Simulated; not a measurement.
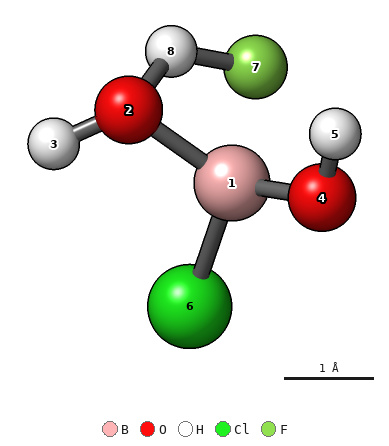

The starting structure (ball-and-stick view, seen at a tilt; atoms are numbered from 1 in the order of the input). Bond lengths as drawn: B–Cl 1.80 Å, B–O 1.34 to 1.51 Å, F–H 1.14 Å and H–O 0.94 to 1.19 Å.

## BH3ClO2F: molecular dynamics (part 1 of 5)

The run: molecular dynamics of BH3ClO2F. Method and program: RHF/def2-SVP.

It belongs to a series of runs on one base structure; here: dynamics from the highest image of the converged band. Figures and captions count atoms from 1; the log counts them from 0 in places.

## The input
```yaml
crystal:
  periodic: [false, false, false]
  atoms:
    - { symbol: B, position_ang: [-0.064342, 0.047624, -0.010624] }
    - { symbol: O, position_ang: [-0.015159, -0.074438, 1.490418] }
    - { symbol: H, position_ang: [-0.793613, -0.44237, 1.887524] }
    - { symbol: O, position_ang: [1.002263, -0.384583, -0.706595] }
    - { symbol: H, position_ang: [1.832828, -0.299972, -0.265245] }
    - { symbol: Cl, position_ang: [-1.698893, -0.258998, -0.694463] }
    - { symbol: F, position_ang: [0.069312, 1.681039, 0.330455] }
    - { symbol: H, position_ang: [0.012403, 1.101996, 1.31173] }
basis:
  gaussian: { orbitals: def2-SVP }
hamiltonian:
  xc: hf
md:
  timestep: 0.5
  n_steps: 200
  ensemble: nve
  temperature: 100.0
  initial_velocities: maxwell_boltzmann
  seed: 3781
```

Machine: 1 thread of Arm Neoverse V2, 24 GiB of memory available, shared host.

Command:
```bash
dft run input.yaml --threads 1 --pin off --max-ram 2048MiB --backend cpu --events-out ev --progress --plain --runs-dir out
```

## What the program printed
```
Engine: dft, aarch64-unknown-linux-gnu
Functional definition: HF
  exchange = exact_x
  correlation = 0
929 factors; integrals over basis functions are off by at most 3.3e-4 eV
mean field evaluation 1: about -19992.6087 eV, gradient 4.2e1 eV
mean field evaluation 2: about -19992.7512 eV, gradient 4.2e1 eV
mean field evaluation 4: about -19996.0948 eV, gradient 2.7e0 eV
mean field evaluation 8: about -19996.1296 eV, gradient 1.5e-4 eV
mean field -19996.12962759 eV, -734.8442099503 hartree, gradient 2.4e-5 eV, S^2 0.000000; 0 other end points of the search recorded, 0 dependent functions left out
the calculation of the forces begins
reference -19996.12962759 eV, -734.8442099503 hartree; 25, 25 occupied and 64, 64 virtual orbitals, 929 factors
md step     0: t =     0.00 fs  T =   100.0 K  F+E_penalty+E_count = -19996.12962759 eV  E_kin = 0.077556 eV  conserved = -19996.05207159 eV  (34 SCF iters)
these checks for a lower state are left out or cut short: starts, cluster_reference, orbital_swaps, neighbouring_geometries, increment
929 factors; integrals over basis functions are off by at most 3.3e-4 eV
mean field evaluation 16: about -19996.1260 eV, gradient 8.5e-3 eV
mean field -19996.12604924 eV, -734.8440784487 hartree, gradient 8.7e-5 eV, S^2 0.000000; 0 other end points of the search recorded, 0 dependent functions left out
the calculation of the forces begins
reference -19996.12604924 eV, -734.8440784487 hartree; 25, 25 occupied and 64, 64 virtual orbitals, 929 factors
md step     1: t =     0.50 fs  T =    95.6 K  F+E_penalty+E_count = -19996.12604924 eV  E_kin = 0.074109 eV  conserved = -19996.05194026 eV  (34 SCF iters)
[... from here on the SCF iterations and repeated set-up lines of each step are left out, up to the last step ...]
md step     2: t =     1.00 fs  T =    84.5 K  F+E_penalty+E_count = -19996.11719099 eV  E_kin = 0.065529 eV  conserved = -19996.05166179 eV  (34 SCF iters)
md step     3: t =     1.50 fs  T =    72.1 K  F+E_penalty+E_count = -19996.10732505 eV  E_kin = 0.055937 eV  conserved = -19996.05138812 eV  (34 SCF iters)
md step     4: t =     2.00 fs  T =    63.8 K  F+E_penalty+E_count = -19996.10070346 eV  E_kin = 0.049457 eV  conserved = -19996.05124688 eV  (35 SCF iters)
md step     5: t =     2.50 fs  T =    62.2 K  F+E_penalty+E_count = -19996.09953588 eV  E_kin = 0.048241 eV  conserved = -19996.05129489 eV  (34 SCF iters)
md step     6: t =     3.00 fs  T =    66.5 K  F+E_penalty+E_count = -19996.10307939 eV  E_kin = 0.051577 eV  conserved = -19996.05150260 eV  (34 SCF iters)
md step     7: t =     3.50 fs  T =    72.7 K  F+E_penalty+E_count = -19996.10811595 eV  E_kin = 0.056354 eV  conserved = -19996.05176213 eV  (34 SCF iters)
md step     8: t =     4.00 fs  T =    75.7 K  F+E_penalty+E_count = -19996.11066986 eV  E_kin = 0.058746 eV  conserved = -19996.05192424 eV  (34 SCF iters)
md step     9: t =     4.50 fs  T =    72.8 K  F+E_penalty+E_count = -19996.10833269 eV  E_kin = 0.056462 eV  conserved = -19996.05187118 eV  (34 SCF iters)
md step    10: t =     5.00 fs  T =    65.0 K  F+E_penalty+E_count = -19996.10202891 eV  E_kin = 0.050424 eV  conserved = -19996.05160441 eV  (35 SCF iters)
md step    11: t =     5.50 fs  T =    57.5 K  F+E_penalty+E_count = -19996.09590885 eV  E_kin = 0.044629 eV  conserved = -19996.05127940 eV  (34 SCF iters)
md step    12: t =     6.00 fs  T =    56.5 K  F+E_penalty+E_count = -19996.09494224 eV  E_kin = 0.043825 eV  conserved = -19996.05111758 eV  (34 SCF iters)
md step    13: t =     6.50 fs  T =    64.9 K  F+E_penalty+E_count = -19996.10159284 eV  E_kin = 0.050360 eV  conserved = -19996.05123265 eV  (37 SCF iters)
md step    14: t =     7.00 fs  T =    80.7 K  F+E_penalty+E_count = -19996.11412215 eV  E_kin = 0.062590 eV  conserved = -19996.05153205 eV  (36 SCF iters)
md step    15: t =     7.50 fs  T =    98.2 K  F+E_penalty+E_count = -19996.12797022 eV  E_kin = 0.076177 eV  conserved = -19996.05179338 eV  (36 SCF iters)
md step    16: t =     8.00 fs  T =   112.5 K  F+E_penalty+E_count = -19996.13909515 eV  E_kin = 0.087256 eV  conserved = -19996.05183921 eV  (36 SCF iters)
md step    17: t =     8.50 fs  T =   122.6 K  F+E_penalty+E_count = -19996.14670885 eV  E_kin = 0.095064 eV  conserved = -19996.05164493 eV  (36 SCF iters)
md step    18: t =     9.00 fs  T =   132.1 K  F+E_penalty+E_count = -19996.15374438 eV  E_kin = 0.102424 eV  conserved = -19996.05132079 eV  (37 SCF iters)
md step    19: t =     9.50 fs  T =   147.2 K  F+E_penalty+E_count = -19996.16522673 eV  E_kin = 0.114198 eV  conserved = -19996.05102902 eV  (59 SCF iters)
md step    20: t =    10.00 fs  T =   173.9 K  F+E_penalty+E_count = -19996.18577439 eV  E_kin = 0.134865 eV  conserved = -19996.05090905 eV  (38 SCF iters)
md step    21: t =    10.50 fs  T =   214.5 K  F+E_penalty+E_count = -19996.21742186 eV  E_kin = 0.166384 eV  conserved = -19996.05103740 eV  (38 SCF iters)
md step    22: t =    11.00 fs  T =   267.0 K  F+E_penalty+E_count = -19996.25845521 eV  E_kin = 0.207043 eV  conserved = -19996.05141184 eV  (38 SCF iters)
md step    23: t =    11.50 fs  T =   324.4 K  F+E_penalty+E_count = -19996.30354536 eV  E_kin = 0.251601 eV  conserved = -19996.05194446 eV  (37 SCF iters)
md step    24: t =    12.00 fs  T =   377.5 K  F+E_penalty+E_count = -19996.34525739 eV  E_kin = 0.292796 eV  conserved = -19996.05246159 eV  (36 SCF iters)
md step    25: t =    12.50 fs  T =   417.9 K  F+E_penalty+E_count = -19996.37683616 eV  E_kin = 0.324109 eV  conserved = -19996.05272756 eV  (36 SCF iters)
md step    26: t =    13.00 fs  T =   442.5 K  F+E_penalty+E_count = -19996.39575022 eV  E_kin = 0.343223 eV  conserved = -19996.05252733 eV  (36 SCF iters)
md step    27: t =    13.50 fs  T =   457.4 K  F+E_penalty+E_count = -19996.40660507 eV  E_kin = 0.354770 eV  conserved = -19996.05183467 eV  (38 SCF iters)
md step    28: t =    14.00 fs  T =   477.0 K  F+E_penalty+E_count = -19996.42095563 eV  E_kin = 0.369966 eV  conserved = -19996.05098971 eV  (38 SCF iters)
md step    29: t =    14.50 fs  T =   517.3 K  F+E_penalty+E_count = -19996.45181260 eV  E_kin = 0.401194 eV  conserved = -19996.05061877 eV  (37 SCF iters)
md step    30: t =    15.00 fs  T =   584.6 K  F+E_penalty+E_count = -19996.50453766 eV  E_kin = 0.453412 eV  conserved = -19996.05112542 eV  (37 SCF iters)
md step    31: t =    15.50 fs  T =   669.5 K  F+E_penalty+E_count = -19996.57143968 eV  E_kin = 0.519232 eV  conserved = -19996.05220775 eV  (38 SCF iters)
md step    32: t =    16.00 fs  T =   752.2 K  F+E_penalty+E_count = -19996.63643960 eV  E_kin = 0.583350 eV  conserved = -19996.05308966 eV  (37 SCF iters)
md step    33: t =    16.50 fs  T =   816.4 K  F+E_penalty+E_count = -19996.68640787 eV  E_kin = 0.633178 eV  conserved = -19996.05322942 eV  (36 SCF iters)
md step    34: t =    17.00 fs  T =   859.5 K  F+E_penalty+E_count = -19996.71928562 eV  E_kin = 0.666619 eV  conserved = -19996.05266660 eV  (36 SCF iters)
md step    35: t =    17.50 fs  T =   892.2 K  F+E_penalty+E_count = -19996.74379910 eV  E_kin = 0.691988 eV  conserved = -19996.05181128 eV  (37 SCF iters)
md step    36: t =    18.00 fs  T =   931.3 K  F+E_penalty+E_count = -19996.77341310 eV  E_kin = 0.722315 eV  conserved = -19996.05109810 eV  (36 SCF iters)
md step    37: t =    18.50 fs  T =   991.2 K  F+E_penalty+E_count = -19996.81957161 eV  E_kin = 0.768771 eV  conserved = -19996.05080108 eV  (36 SCF iters)
md step    38: t =    19.00 fs  T =  1078.2 K  F+E_penalty+E_count = -19996.88724174 eV  E_kin = 0.836235 eV  conserved = -19996.05100674 eV  (36 SCF iters)
md step    39: t =    19.50 fs  T =  1188.5 K  F+E_penalty+E_count = -19996.97340445 eV  E_kin = 0.921754 eV  conserved = -19996.05165072 eV  (36 SCF iters)
md step    40: t =    20.00 fs  T =  1309.4 K  F+E_penalty+E_count = -19997.06804641 eV  E_kin = 1.015490 eV  conserved = -19996.05255596 eV  (36 SCF iters)
md step    41: t =    20.50 fs  T =  1423.0 K  F+E_penalty+E_count = -19997.15706601 eV  E_kin = 1.103612 eV  conserved = -19996.05345423 eV  (36 SCF iters)
md step    42: t =    21.00 fs  T =  1512.0 K  F+E_penalty+E_count = -19997.22667443 eV  E_kin = 1.172670 eV  conserved = -19996.05400447 eV  (36 SCF iters)
md step    43: t =    21.50 fs  T =  1566.5 K  F+E_penalty+E_count = -19997.26881068 eV  E_kin = 1.214933 eV  conserved = -19996.05387799 eV  (36 SCF iters)
md step    44: t =    22.00 fs  T =  1589.8 K  F+E_penalty+E_count = -19997.28597860 eV  E_kin = 1.232960 eV  conserved = -19996.05301835 eV  (36 SCF iters)
md step    45: t =    22.50 fs  T =  1598.3 K  F+E_penalty+E_count = -19997.29151739 eV  E_kin = 1.239545 eV  conserved = -19996.05197218 eV  (36 SCF iters)
md step    46: t =    23.00 fs  T =  1610.9 K  F+E_penalty+E_count = -19997.30107433 eV  E_kin = 1.249378 eV  conserved = -19996.05169620 eV  (37 SCF iters)
md step    47: t =    23.50 fs  T =  1632.7 K  F+E_penalty+E_count = -19997.31885101 eV  E_kin = 1.266258 eV  conserved = -19996.05259301 eV  (36 SCF iters)
md step    48: t =    24.00 fs  T =  1648.1 K  F+E_penalty+E_count = -19997.33213839 eV  E_kin = 1.278205 eV  conserved = -19996.05393321 eV  (36 SCF iters)
md step    49: t =    24.50 fs  T =  1633.8 K  F+E_penalty+E_count = -19997.32170911 eV  E_kin = 1.267072 eV  conserved = -19996.05463696 eV  (36 SCF iters)
md step    50: t =    25.00 fs  T =  1577.1 K  F+E_penalty+E_count = -19997.27746188 eV  E_kin = 1.223165 eV  conserved = -19996.05429693 eV  (36 SCF iters)
md step    51: t =    25.50 fs  T =  1484.9 K  F+E_penalty+E_count = -19997.20490225 eV  E_kin = 1.151656 eV  conserved = -19996.05324645 eV  (36 SCF iters)
md step    52: t =    26.00 fs  T =  1377.8 K  F+E_penalty+E_count = -19997.12064497 eV  E_kin = 1.068600 eV  conserved = -19996.05204540 eV  (58 SCF iters)
md step    53: t =    26.50 fs  T =  1280.1 K  F+E_penalty+E_count = -19997.04393737 eV  E_kin = 0.992827 eV  conserved = -19996.05111078 eV  (36 SCF iters)
md step    54: t =    27.00 fs  T =  1211.1 K  F+E_penalty+E_count = -19996.98993269 eV  E_kin = 0.939291 eV  conserved = -19996.05064172 eV  (37 SCF iters)
md step    55: t =    27.50 fs  T =  1180.6 K  F+E_penalty+E_count = -19996.96628239 eV  E_kin = 0.915607 eV  conserved = -19996.05067491 eV  (37 SCF iters)
md step    56: t =    28.00 fs  T =  1187.9 K  F+E_penalty+E_count = -19996.97244402 eV  E_kin = 0.921304 eV  conserved = -19996.05113961 eV  (36 SCF iters)
md step    57: t =    28.50 fs  T =  1223.7 K  F+E_penalty+E_count = -19997.00091681 eV  E_kin = 0.949052 eV  conserved = -19996.05186433 eV  (36 SCF iters)
md step    58: t =    29.00 fs  T =  1273.5 K  F+E_penalty+E_count = -19997.04022548 eV  E_kin = 0.987678 eV  conserved = -19996.05254730 eV  (35 SCF iters)
md step    59: t =    29.50 fs  T =  1324.3 K  F+E_penalty+E_count = -19997.07988801 eV  E_kin = 1.027109 eV  conserved = -19996.05277920 eV  (35 SCF iters)
md step    60: t =    30.00 fs  T =  1372.3 K  F+E_penalty+E_count = -19997.11661536 eV  E_kin = 1.064319 eV  conserved = -19996.05229652 eV  (35 SCF iters)
md step    61: t =    30.50 fs  T =  1426.4 K  F+E_penalty+E_count = -19997.15768805 eV  E_kin = 1.106242 eV  conserved = -19996.05144615 eV  (35 SCF iters)
md step    62: t =    31.00 fs  T =  1500.8 K  F+E_penalty+E_count = -19997.21520211 eV  E_kin = 1.163988 eV  conserved = -19996.05121444 eV  (35 SCF iters)
md step    63: t =    31.50 fs  T =  1598.3 K  F+E_penalty+E_count = -19997.29181057 eV  E_kin = 1.239568 eV  conserved = -19996.05224240 eV  (37 SCF iters)
md step    64: t =    32.00 fs  T =  1699.4 K  F+E_penalty+E_count = -19997.37194311 eV  E_kin = 1.318019 eV  conserved = -19996.05392393 eV  (36 SCF iters)
md step    65: t =    32.50 fs  T =  1773.4 K  F+E_penalty+E_count = -19997.43045198 eV  E_kin = 1.375411 eV  conserved = -19996.05504095 eV  (36 SCF iters)
md step    66: t =    33.00 fs  T =  1798.8 K  F+E_penalty+E_count = -19997.45010317 eV  E_kin = 1.395101 eV  conserved = -19996.05500234 eV  (37 SCF iters)
md step    67: t =    33.50 fs  T =  1775.1 K  F+E_penalty+E_count = -19997.43076375 eV  E_kin = 1.376675 eV  conserved = -19996.05408914 eV  (36 SCF iters)
md step    68: t =    34.00 fs  T =  1718.7 K  F+E_penalty+E_count = -19997.38588479 eV  E_kin = 1.332972 eV  conserved = -19996.05291318 eV  (37 SCF iters)
md step    69: t =    34.50 fs  T =  1652.3 K  F+E_penalty+E_count = -19997.33342599 eV  E_kin = 1.281465 eV  conserved = -19996.05196078 eV  (37 SCF iters)
md step    70: t =    35.00 fs  T =  1594.6 K  F+E_penalty+E_count = -19997.28817252 eV  E_kin = 1.236706 eV  conserved = -19996.05146687 eV  (36 SCF iters)
md step    71: t =    35.50 fs  T =  1555.4 K  F+E_penalty+E_count = -19997.25777838 eV  E_kin = 1.206319 eV  conserved = -19996.05145928 eV  (37 SCF iters)
md step    72: t =    36.00 fs  T =  1534.6 K  F+E_penalty+E_count = -19997.24208023 eV  E_kin = 1.190212 eV  conserved = -19996.05186865 eV  (37 SCF iters)
md step    73: t =    36.50 fs  T =  1524.0 K  F+E_penalty+E_count = -19997.23447094 eV  E_kin = 1.181967 eV  conserved = -19996.05250443 eV  (37 SCF iters)
md step    74: t =    37.00 fs  T =  1511.1 K  F+E_penalty+E_count = -19997.22501395 eV  E_kin = 1.171928 eV  conserved = -19996.05308628 eV  (37 SCF iters)
md step    75: t =    37.50 fs  T =  1485.6 K  F+E_penalty+E_count = -19997.20532534 eV  E_kin = 1.152147 eV  conserved = -19996.05317854 eV  (37 SCF iters)
md step    76: t =    38.00 fs  T =  1447.7 K  F+E_penalty+E_count = -19997.17518303 eV  E_kin = 1.122743 eV  conserved = -19996.05243967 eV  (37 SCF iters)
md step    77: t =    38.50 fs  T =  1412.9 K  F+E_penalty+E_count = -19997.14696011 eV  E_kin = 1.095804 eV  conserved = -19996.05115570 eV  (37 SCF iters)
md step    78: t =    39.00 fs  T =  1405.4 K  F+E_penalty+E_count = -19997.14037270 eV  E_kin = 1.089951 eV  conserved = -19996.05042173 eV  (38 SCF iters)
md step    79: t =    39.50 fs  T =  1437.8 K  F+E_penalty+E_count = -19997.16622651 eV  E_kin = 1.115109 eV  conserved = -19996.05111713 eV  (36 SCF iters)
md step    80: t =    40.00 fs  T =  1497.4 K  F+E_penalty+E_count = -19997.21404417 eV  E_kin = 1.161303 eV  conserved = -19996.05274079 eV  (36 SCF iters)
md step    81: t =    40.50 fs  T =  1554.1 K  F+E_penalty+E_count = -19997.25925217 eV  E_kin = 1.205289 eV  conserved = -19996.05396331 eV  (37 SCF iters)
md step    82: t =    41.00 fs  T =  1583.9 K  F+E_penalty+E_count = -19997.28243073 eV  E_kin = 1.228371 eV  conserved = -19996.05405979 eV  (37 SCF iters)
md step    83: t =    41.50 fs  T =  1582.6 K  F+E_penalty+E_count = -19997.28071226 eV  E_kin = 1.227434 eV  conserved = -19996.05327847 eV  (38 SCF iters)
md step    84: t =    42.00 fs  T =  1563.7 K  F+E_penalty+E_count = -19997.26498949 eV  E_kin = 1.212736 eV  conserved = -19996.05225311 eV  (37 SCF iters)
md step    85: t =    42.50 fs  T =  1546.1 K  F+E_penalty+E_count = -19997.25058880 eV  E_kin = 1.199107 eV  conserved = -19996.05148189 eV  (39 SCF iters)
md step    86: t =    43.00 fs  T =  1544.9 K  F+E_penalty+E_count = -19997.24932365 eV  E_kin = 1.198126 eV  conserved = -19996.05119771 eV  (38 SCF iters)
md step    87: t =    43.50 fs  T =  1565.4 K  F+E_penalty+E_count = -19997.26549215 eV  E_kin = 1.214058 eV  conserved = -19996.05143366 eV  (39 SCF iters)
md step    88: t =    44.00 fs  T =  1602.8 K  F+E_penalty+E_count = -19997.29514421 eV  E_kin = 1.243036 eV  conserved = -19996.05210799 eV  (38 SCF iters)
md step    89: t =    44.50 fs  T =  1643.3 K  F+E_penalty+E_count = -19997.32747456 eV  E_kin = 1.274440 eV  conserved = -19996.05303446 eV  (39 SCF iters)
md step    90: t =    45.00 fs  T =  1668.8 K  F+E_penalty+E_count = -19997.34813672 eV  E_kin = 1.294278 eV  conserved = -19996.05385912 eV  (37 SCF iters)
md step    91: t =    45.50 fs  T =  1664.8 K  F+E_penalty+E_count = -19997.34517286 eV  E_kin = 1.291125 eV  conserved = -19996.05404789 eV  (39 SCF iters)
md step    92: t =    46.00 fs  T =  1629.8 K  F+E_penalty+E_count = -19997.31716716 eV  E_kin = 1.263975 eV  conserved = -19996.05319199 eV  (39 SCF iters)
md step    93: t =    46.50 fs  T =  1581.9 K  F+E_penalty+E_count = -19997.27854087 eV  E_kin = 1.226882 eV  conserved = -19996.05165860 eV  (38 SCF iters)
md step    94: t =    47.00 fs  T =  1550.2 K  F+E_penalty+E_count = -19997.25299988 eV  E_kin = 1.202279 eV  conserved = -19996.05072064 eV  (37 SCF iters)
md step    95: t =    47.50 fs  T =  1551.6 K  F+E_penalty+E_count = -19997.25470200 eV  E_kin = 1.203382 eV  conserved = -19996.05131975 eV  (38 SCF iters)
md step    96: t =    48.00 fs  T =  1575.8 K  F+E_penalty+E_count = -19997.27499981 eV  E_kin = 1.222120 eV  conserved = -19996.05287962 eV  (38 SCF iters)
md step    97: t =    48.50 fs  T =  1594.9 K  F+E_penalty+E_count = -19997.29086106 eV  E_kin = 1.236907 eV  conserved = -19996.05395455 eV  (37 SCF iters)
md step    98: t =    49.00 fs  T =  1587.7 K  F+E_penalty+E_count = -19997.28522786 eV  E_kin = 1.231335 eV  conserved = -19996.05389264 eV  (37 SCF iters)
md step    99: t =    49.50 fs  T =  1553.5 K  F+E_penalty+E_count = -19997.25780879 eV  E_kin = 1.204824 eV  conserved = -19996.05298431 eV  (38 SCF iters)
md step   100: t =    50.00 fs  T =  1508.4 K  F+E_penalty+E_count = -19997.22172368 eV  E_kin = 1.169869 eV  conserved = -19996.05185475 eV  (37 SCF iters)
md step   101: t =    50.50 fs  T =  1474.1 K  F+E_penalty+E_count = -19997.19426624 eV  E_kin = 1.143251 eV  conserved = -19996.05101546 eV  (38 SCF iters)
md step   102: t =    51.00 fs  T =  1467.9 K  F+E_penalty+E_count = -19997.18905787 eV  E_kin = 1.138419 eV  conserved = -19996.05063933 eV  (38 SCF iters)
md step   103: t =    51.50 fs  T =  1497.4 K  F+E_penalty+E_count = -19997.21213421 eV  E_kin = 1.161311 eV  conserved = -19996.05082363 eV  (34 SCF iters)
md step   104: t =    52.00 fs  T =  1558.9 K  F+E_penalty+E_count = -19997.26058055 eV  E_kin = 1.209055 eV  conserved = -19996.05152604 eV  (55 SCF iters)
md step   105: t =    52.50 fs  T =  1638.5 K  F+E_penalty+E_count = -19997.32332738 eV  E_kin = 1.270742 eV  conserved = -19996.05258513 eV  (34 SCF iters)
md step   106: t =    53.00 fs  T =  1715.4 K  F+E_penalty+E_count = -19997.38406787 eV  E_kin = 1.330427 eV  conserved = -19996.05364136 eV  (35 SCF iters)
md step   107: t =    53.50 fs  T =  1770.5 K  F+E_penalty+E_count = -19997.42725867 eV  E_kin = 1.373124 eV  conserved = -19996.05413453 eV  (34 SCF iters)
md step   108: t =    54.00 fs  T =  1796.2 K  F+E_penalty+E_count = -19997.44667995 eV  E_kin = 1.393045 eV  conserved = -19996.05363524 eV  (33 SCF iters)
md step   109: t =    54.50 fs  T =  1803.5 K  F+E_penalty+E_count = -19997.45116038 eV  E_kin = 1.398686 eV  conserved = -19996.05247413 eV  (35 SCF iters)
md step   110: t =    55.00 fs  T =  1814.1 K  F+E_penalty+E_count = -19997.45877803 eV  E_kin = 1.406965 eV  conserved = -19996.05181257 eV  (35 SCF iters)
md step   111: t =    55.50 fs  T =  1840.3 K  F+E_penalty+E_count = -19997.47975347 eV  E_kin = 1.427287 eV  conserved = -19996.05246694 eV  (35 SCF iters)
md step   112: t =    56.00 fs  T =  1870.9 K  F+E_penalty+E_count = -19997.50484556 eV  E_kin = 1.450984 eV  conserved = -19996.05386159 eV  (36 SCF iters)
md step   113: t =    56.50 fs  T =  1880.8 K  F+E_penalty+E_count = -19997.51339662 eV  E_kin = 1.458647 eV  conserved = -19996.05474948 eV  (35 SCF iters)
md step   114: t =    57.00 fs  T =  1852.7 K  F+E_penalty+E_count = -19997.49141677 eV  E_kin = 1.436883 eV  conserved = -19996.05453359 eV  (35 SCF iters)
```

The run behind this (8 atoms in its input) took 4.9 min on one thread of Arm Neoverse V2. The machine was shared, so the time is rough. The program was a development build.
